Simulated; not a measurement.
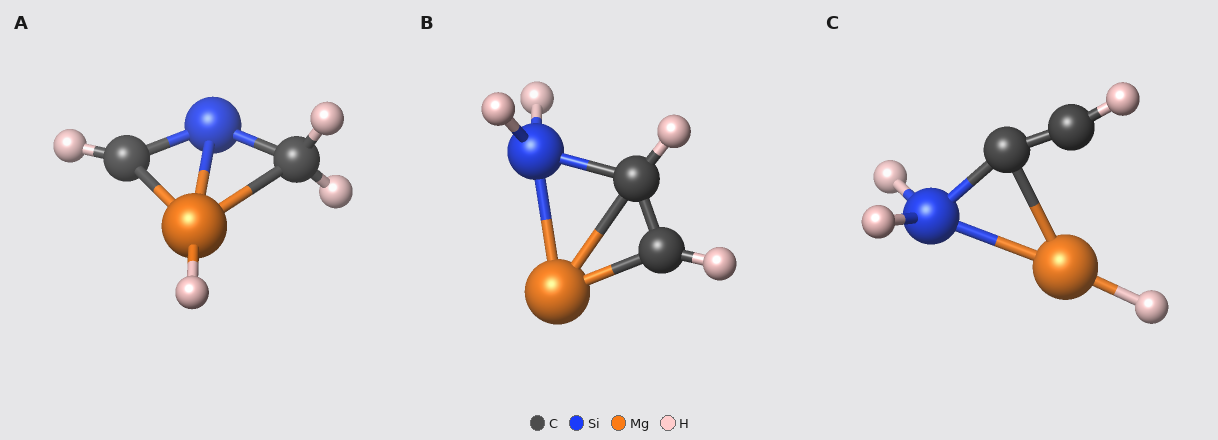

3 stationary structures of one formula. Geometries: PBE-D4/def2-SVP. Electronic energies: PBE-D4/def2-SVP, without zero-point energy. No frequency run is at hand to confirm each as a minimum. Each is one conformer, not always the lowest.

**Rank them by energy, lowest first.**

B is lowest (Cs); C lies 9.1 kcal/mol above it (Cs), A lies 28.8 kcal/mol above it (Cs).

Time and hardware: 3 timed runs behind this (inputs of 8 atoms) took 21 to 28 s of wall time each, on 2 threads of Intel Xeon Platinum 8175M. The hosts were shared, so the times are rough. The program was a development build.
